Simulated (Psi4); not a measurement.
**Field calculation, with input and output: BCl**

The run: field calculation of BCl, SMILES [B]Cl. Method and program: CCSD/pcseg-1, RHF, sfX2C, in an applied electric field (Psi4 1.11).

The geometry comes from this level: GFN2-xTB.

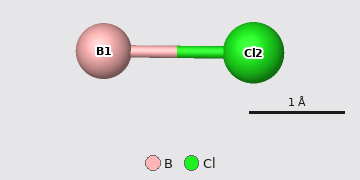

**Figure 1.** The input geometry (ball-and-stick view, seen at an oblique angle; atoms are numbered from 1 in the order of the input). Bond lengths as drawn: B–Cl 1.58 Å.

### The input (calc.dat)
```
memory 1.6 GB

molecule {
  0 1
  B      0.000000     0.000000     0.000000
  Cl     0.000000     0.000000     1.578530
  symmetry c1
  no_reorient
  no_com
}

set {
  reference      rhf
  freeze_core    true
  scf_type       pk
  perturb_h      true
  perturb_with   dipole
  perturb_dipole [-0.0, -0.0, -0.002]
  relativistic   x2c
}

result, w = energy('ccsd/pcseg-1', return_wfn=True)
print_variables()
```

Run on 1 thread of AMD EPYC (Zen 5), 16 GiB of memory available, shared host.

Run as:
```bash
psi4 -i calc.dat -o calc.out -n 1
```

### Log
```
Psi4 1.11 release

Relativistic analytic gradients are not implemented yet, re-routing to finite differences.

   => Loading Basis Set <=

    Name: PCSEG-1
    Role: ORBITAL
    Keyword: BASIS

         ---------------------------------------------------------
                                   SCF
                              RHF Reference
                        1 Threads,   1525 MiB Core
         ---------------------------------------------------------

  ==> Geometry <==

    Molecular point group: c1
    Full point group: C_inf_v

    Geometry (in Angstrom), charge = 0, multiplicity = 1:

       Center              X                  Y                   Z               Mass
    ------------   -----------------  -----------------  -----------------  -----------------
         B            0.000000000000     0.000000000000     0.000000000000    11.009305360000
         CL           0.000000000000     0.000000000000     1.578530000000    34.968852682000

  Running in c1 symmetry.

  Rotational constants: A = ************  B =      0.19347  C =      0.19347 [cm^-1]
  Rotational constants: A = ************  B =   5800.02861  C =   5800.02861 [MHz]
  Nuclear repulsion =   28.393483688762114

  Charge       = 0
  Multiplicity = 1
  Electrons    = 22
  Nalpha       = 11
  Nbeta        = 11

  ==> Algorithm <==

  SCF Algorithm Type is PK.
  DIIS enabled.
  MOM disabled.
  Fractional occupation disabled.
  Guess Type is SAD.
  Energy threshold   = 1.00e-08
  Density threshold  = 1.00e-08
  Integral threshold = 1.00e-12

  ==> Primary Basis <==

  Basis Set: PCSEG-1
    Blend: PCSEG-1
    Number of shells: 14
    Number of basis functions: 32
    Number of Cartesian functions: 34
    Spherical Harmonics?: true
    Max angular momentum: 2

   => Loading Basis Set <=

    Name: (PCSEG-1 AUX)
    Role: DECON
    Keyword: BASIS_RELATIVISTIC

  ==> Integral Setup <==

  Using in-core PK algorithm.
   Calculation information:
      Number of atoms:                   2
      Number of AO shells:              14
      Number of primitives:             35
      Number of atomic orbitals:        34
      Number of basis functions:        32

      Integral cutoff                 1.00e-12
      Number of threads:                 1

  Performing in-core PK
  Using 279312 doubles for integral storage.
  We computed 5561 shell quartets total.
  Whereas there are 5565 unique shell quartets.

  ==> DiskJK: Disk-Based J/K Matrices <==

    J tasked:                  Yes
    K tasked:                  Yes
    wK tasked:                  No
    Memory [MiB]:             1144
    Schwarz Cutoff:          1E-12

 OEINTS: Using relativistic (X2C) overlap, kinetic, and potential integrals.
  Perturbing V by -0.002000 mu(z).

  perturb_with = DIPOLE         ------------------------------------------------------------
         Spin-Free X2C Integrals at the One-Electron Level (SFX2C-1e)
         ------------------------------------------------------------

  ==> X2C Options <==

    Computational Basis: PCSEG-1
    X2C Basis: (PCSEG-1 AUX)
    The X2C Hamiltonian will be computed in the X2C Basis

    Perturbing V by -0.002000 mu(z).

    Comparing only 32 out of 69 elements of H_Dirac

    The 1-norm of |H_X2C - H_Dirac| is: 52.747793139021

    WARNING: The X2C and Dirac Hamiltonians have substatially different eigenvalues!
             This is probably caused by the recontraction of the basis set.

  Minimum eigenvalue in the overlap matrix is 1.9636505252E-02.
  Reciprocal condition number of the overlap matrix is 5.9781342993E-03.
    Using symmetric orthogonalization.

  ==> Pre-Iterations <==

  SCF Guess: Superposition of Atomic Densities via on-the-fly atomic UHF (no occupation information).

   -------------------------
    Irrep   Nso     Nmo
   -------------------------
     A         32      32
   -------------------------
    Total      32      32
   -------------------------

  ==> Iterations <==

                        Total Energy        Delta E     RMS |[F,P]|

   @RHF iter SAD:  -485.03282791324136   -4.85033e+02   0.00000e+00
   @RHF iter   1:  -485.33514875237711   -3.02321e-01   2.58600e-03 DIIS/ADIIS
   @RHF iter   2:  -485.34227681458862   -7.12806e-03   8.07554e-04 DIIS/ADIIS
   @RHF iter   3:  -485.34306489555024   -7.88081e-04   2.82832e-04 DIIS/ADIIS
   @RHF iter   4:  -485.34317020389506   -1.05308e-04   1.13968e-04 DIIS/ADIIS
   @RHF iter   5:  -485.34318936694120   -1.91630e-05   1.66854e-05 DIIS
   @RHF iter   6:  -485.34318984813035   -4.81189e-07   2.95947e-06 DIIS
   @RHF iter   7:  -485.34318986183223   -1.37019e-08   7.97389e-07 DIIS
   @RHF iter   8:  -485.34318986273342   -9.01196e-10   1.08630e-07 DIIS
   @RHF iter   9:  -485.34318986274832   -1.48930e-11   9.54194e-09 DIIS
  Energy and wave function converged.

  ==> Post-Iterations <==

    Orbital Energies [Eh]
    ---------------------

    Doubly Occupied:

       1A   -105.250829     2A    -10.679047     3A     -8.097743
       4A     -8.094434     5A     -8.094434     6A     -7.690299
       7A     -1.201070     8A     -0.693166     9A     -0.547022
      10A     -0.547022    11A     -0.364770

    Virtual:

      12A      0.082339    13A      0.082339    14A      0.212532
      15A      0.364164    16A      0.419049    17A      0.419049
      18A      0.466757    19A      0.560854    20A      0.560854
      21A      0.611282    22A      0.908245    23A      0.908245
      24A      0.909532    25A      0.931984    26A      0.931984
      27A      1.421903    28A      1.749481    29A      1.749481
      30A      1.983139    31A      1.983139    32A      2.340908

    Final Occupation by Irrep:
              A
    DOCC [    11 ]
    NA   [    11 ]
    NB   [    11 ]

  @RHF Final Energy:  -485.34318986274832

   => Energetics <=

    Nuclear Repulsion Energy =             28.3934836887621138
    One-Electron Energy =                -724.9536793759916691
    Two-Electron Energy =                 211.2170058244813049
    Total Energy =                       -485.3431898627482610

Computation Completed

Properties will be evaluated at   0.000000,   0.000000,   0.000000 [a0]

Properties computed using the SCF density matrix

 Multipole Moments:

 ------------------------------------------------------------------------------------
     Multipole            Electronic (a.u.)      Nuclear  (a.u.)        Total (a.u.)
 ------------------------------------------------------------------------------------

 L = 1.  Multiply by 2.5417464519 to convert [e a0] to [Debye]
 Dipole X            :         -0.0000000            0.0000000           -0.0000000
 Dipole Y            :          0.0000000            0.0000000            0.0000000
 Dipole Z            :        -49.8325689           50.7108195            0.8782505
 Magnitude           :                                                    0.8782505

 ------------------------------------------------------------------------------------

	total time  =          1 seconds =       0.02 minutes
   => Loading Basis Set <=

    Name: (PCSEG-1 AUX)
    Role: DECON
    Keyword: BASIS_RELATIVISTIC

 MINTS: Wrapper to libmints.

   Calculation information:
      Number of threads:                 1
      Number of atoms:                   2
      Number of AO shells:              14
      Number of SO shells:              14
      Number of primitives:             35
      Number of atomic orbitals:        34
      Number of basis functions:        32

      Number of irreps:                  1
      Integral cutoff                 1.00e-12
      Number of functions per irrep: [  32 ]

 OEINTS: Overlap, kinetic, potential, dipole, and quadrupole integrals
         stored in file 35.

      Computing two-electron integrals...done
      Computed 32536 non-zero two-electron integrals.
        Stored in file 33.

	Wfn Parameters:
	--------------------
	Wavefunction         = CCSD
	Number of irreps     = 1
	Number of MOs        = 32
	Number of active MOs = 26
	AO-Basis             = NONE
	Semicanonical        = false
	Reference            = RHF
	Print Level          = 1

	IRREP	# MOs	# FZDC	# DOCC	# SOCC	# VIRT	# FZVR
	-----	-----	------	------	------	------	------
	 A	   32	    6	    5	    0	    21	    0
	Transforming integrals...
	IWL integrals will be deleted.
	(OO|OO)...
	Presorting SO-basis two-electron integrals.
	Sorting File: SO Ints (nn|nn) nbuckets = 1
	Constructing frozen core operators
	Starting first half-transformation.
	Sorting half-transformed integrals.
	First half integral transformation complete.
	Starting second half-transformation.
	Two-electron integral transformation complete.
	(OO|OV)...
	Starting second half-transformation.
	Two-electron integral transformation complete.
	(OO|VV)...
	Starting second half-transformation.
	Two-electron integral transformation complete.
	(OV|OO)...
	Starting first half-transformation.
	Sorting half-transformed integrals.
	First half integral transformation complete.
	Starting second half-transformation.
	Two-electron integral transformation complete.
	(OV|OV)...
	Starting second half-transformation.
	Two-electron integral transformation complete.
	(OV|VV)...
	Starting second half-transformation.
	Two-electron integral transformation complete.
	(VV|OO)...
	Starting first half-transformation.
	Sorting half-transformed integrals.
	First half integral transformation complete.
	Starting second half-transformation.
	Two-electron integral transformation complete.
	(VV|OV)...
	Starting second half-transformation.
	Two-electron integral transformation complete.
	(VV|VV)...
	Starting second half-transformation.
	Two-electron integral transformation complete.
	Frozen core energy     =   -489.31856705176688

	Size of irrep 0 of <ab|cd> integrals:      0.194 (MW) /      1.556 (MB)
	Total:                                     0.194 (MW) /      1.556 (MB)

	Size of irrep 0 of <ia|bc> integrals:      0.046 (MW) /      0.370 (MB)
	Total:                                     0.046 (MW) /      0.370 (MB)

	Size of irrep 0 of tijab amplitudes:       0.011 (MW) /      0.088 (MB)
	Total:                                     0.011 (MW) /      0.088 (MB)

	Nuclear Rep. energy          =     28.39348368876211
	SCF energy                   =   -485.34318986274832
	One-electron energy          =    -42.13011535027597
	Two-electron energy          =     17.71200885053258
	Reference energy             =   -485.34318986274815

	total time  =          0 seconds =       0.00 minutes
            **************************
            *                        *
            *        CCENERGY        *
            *                        *
            **************************

    Nuclear Rep. energy (wfn)     =   28.393483688762114
    SCF energy          (wfn)     = -485.343189862748318
    Reference energy    (file100) = -485.343189862748147

    Input parameters:
    -----------------
    Wave function   =     CCSD
    Reference wfn   =     RHF
    Brueckner       =     No
    Memory (Mbytes) =     1600.0
    Maxiter         =     50
    R_Convergence   =     1.0e-07
    E_Convergence   =     1.0e-06
    Restart         =     Yes
    DIIS            =     Yes
    AO Basis        =     NONE
    ABCD            =     NEW
    Cache Level     =     2
    Cache Type      =     LOW
    Print Level     =     1
    Num. of threads =     1
    # Amps to Print =     10
    Print MP2 Amps? =     No
    Analyze T2 Amps =     No
    Print Pair Ener =     No
    Local CC        =     No
    SCS-MP2         =     False
    SCSN-MP2        =     False
    SCS-CCSD        =     False

MP2 correlation energy -0.1905869181290928
                Solving CC Amplitude Equations
                ------------------------------
  Iter             Energy              RMS        T1Diag      D1Diag    New D1Diag    D2Diag
  ----     ---------------------    ---------   ----------  ----------  ----------   --------
     0        -0.190586918129093    0.000e+00    0.000000    0.000000    0.000000    0.134016
     1        -0.205869909833349    6.345e-02    0.010306    0.020214    0.020214    0.176758
     2        -0.213743267899208    2.793e-02    0.012464    0.022383    0.022383    0.205191
     3        -0.215442274702760    1.193e-02    0.015083    0.027327    0.027327    0.219516
     4        -0.215381807730822    3.234e-03    0.015372    0.029074    0.029074    0.223145
     5        -0.215388556202109    6.655e-04    0.015370    0.029323    0.029323    0.223625
     6        -0.215388163754849    1.824e-04    0.015352    0.029370    0.029370    0.223673
     7        -0.215389782037020    4.625e-05    0.015343    0.029362    0.029362    0.223684
     8        -0.215390093904973    1.089e-05    0.015341    0.029359    0.029359    0.223689
     9        -0.215389929957662    3.491e-06    0.015340    0.029357    0.029357    0.223689
    10        -0.215389934853858    1.054e-06    0.015339    0.029356    0.029356    0.223690
    11        -0.215389929106478    3.168e-07    0.015339    0.029356    0.029356    0.223690
    12        -0.215389939958422    9.934e-08    0.015339    0.029356    0.029356    0.223690

    Iterations converged.

    Largest TIA Amplitudes:
              4   2         0.0227011428
              2   1        -0.0202697763
              3   0         0.0202697763
              4   6         0.0108871248
              2   0         0.0103551856
              3   1         0.0103551856
              2   5         0.0102538413
              3   4         0.0102538413
              4   3         0.0086649704
              4   9         0.0083630059

    Largest TIjAb Amplitudes:
      4   4   0   0        -0.1123485290
      4   4   1   1        -0.1123485290
      4   4   6   6        -0.0452565982
      2   2  10  10        -0.0311894549
      2   2  11  11        -0.0311894549
      3   3  10  10        -0.0311894549
      3   3  11  11        -0.0311894549
      4   4   9   9        -0.0306726352
      1   1   3   3        -0.0298823131
      1   1   9   9        -0.0284563490

    SCF energy       (wfn)                    = -485.343189862748318
    Reference energy (file100)                = -485.343189862748147

    Opposite-spin MP2 correlation energy      =   -0.142663446179428
    Same-spin MP2 correlation energy          =   -0.047923471949664
    Singles MP2 correlation energy            =   -0.000000000000000
    MP2 correlation energy                    =   -0.190586918129093
      * MP2 total energy                      = -485.533776780877247

    Opposite-spin CCSD correlation energy     =   -0.169413998839148
    Same-spin CCSD correlation energy         =   -0.045975941119274
    Singles CCSD correlation energy           =    0.000000000000000
    CCSD correlation energy                   =   -0.215389939958422
      * CCSD total energy                     = -485.558579802706561

  Variable Map:
  ----------------------------------------------------------------------------
  "CC D1 DIAGNOSTIC"                      =>       0.029355539475
  "CC D2 DIAGNOSTIC"                      =>       0.223689846302
  "CC NEW D1 DIAGNOSTIC"                  =>       0.029355539475
  "CC T1 DIAGNOSTIC"                      =>       0.015339173365
  "CCSD CORRELATION ENERGY"               =>      -0.215389939958
  "CCSD DOUBLES ENERGY"                   =>      -0.215389939958
  "CCSD ITERATIONS"                       =>      12.000000000000
  "CCSD OPPOSITE-SPIN CORRELATION ENERGY" =>      -0.169413998839
  "CCSD SAME-SPIN CORRELATION ENERGY"     =>      -0.045975941119
  "CCSD SINGLES ENERGY"                   =>       0.000000000000
  "CCSD TOTAL ENERGY"                     =>    -485.558579802707
  "CURRENT CORRELATION ENERGY"            =>      -0.215389939958
  "CURRENT ENERGY"                        =>    -485.558579802707
  "CURRENT REFERENCE ENERGY"              =>    -485.343189862748
  "DD SOLVATION ENERGY"                   =>       0.000000000000
  "HF KINETIC ENERGY"                     =>     480.475220844132
  "HF POTENTIAL ENERGY"                   =>    -965.818410706880
  "HF TOTAL ENERGY"                       =>    -485.343189862748
  "HF VIRIAL RATIO"                       =>       2.010131571426
  "MP2 CORRELATION ENERGY"                =>      -0.190586918129
  "MP2 DOUBLES ENERGY"                    =>      -0.190586918129
  "MP2 OPPOSITE-SPIN CORRELATION ENERGY"  =>      -0.142663446179
  "MP2 SAME-SPIN CORRELATION ENERGY"      =>      -0.047923471950
  "MP2 SINGLES ENERGY"                    =>      -0.000000000000
  "MP2 TOTAL ENERGY"                      =>    -485.533776780877
  "NUCLEAR REPULSION ENERGY"              =>      28.393483688762
  "ONE-ELECTRON ENERGY"                   =>    -724.953679375992
  "PCM POLARIZATION ENERGY"               =>       0.000000000000
  "PE ENERGY"                             =>       0.000000000000
  "SCF ITERATION ENERGY"                  =>    -485.343189862748
  "SCF ITERATIONS"                        =>       9.000000000000
  "SCF TOTAL ENERGY"                      =>    -485.343189862748
  "TWO-ELECTRON ENERGY"                   =>     211.217005824481

  Array Variable Map:
  ----------------------------------------------------------------------------
  "CURRENT DIPOLE"                        =>      -0.000000000000 ... 0.878250528711 1 by 3
  "SCF DIPOLE"                            =>      -0.000000000000 ... 0.878250528711 1 by 3
  "SCF TOTAL ENERGIES"                    =>    -485.032827913241 ... -485.343189862748 1 by 10

    Psi4 run time: 0:00:02.34
```

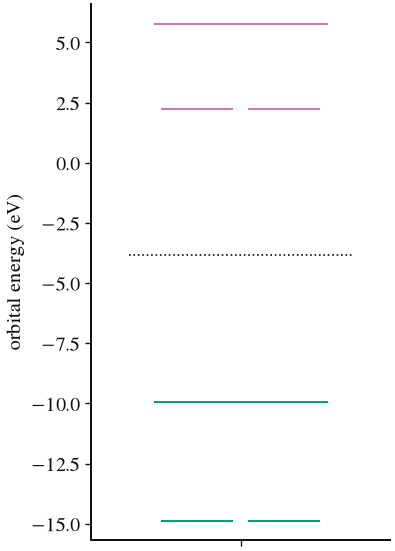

**Figure 2.** Orbital energies near the frontier (SCF reference); the dotted line parts filled from empty levels, and levels within 0.02 eV of each other stand side by side. Highest filled −9.93 eV, lowest empty 2.24 eV, 12.17 eV apart.

### Results in brief

| quantity | value |
| --- | --- |
| outcome | converged |
| total energy | −485.558580 hartree |
| SCF energy | −485.343190 hartree |
| MP2 energy | −485.533777 hartree |
| CCSD energy | −485.558580 hartree |
| correlation energy | −0.215390 hartree |
| basis functions | 32 |
| T1 diagnostic | 0.015 |
| HOMO of the SCF reference | −9.93 eV |
| LUMO of the SCF reference | 2.24 eV |
| wall time | 3.3 s |
| peak memory | 0.2 GiB |
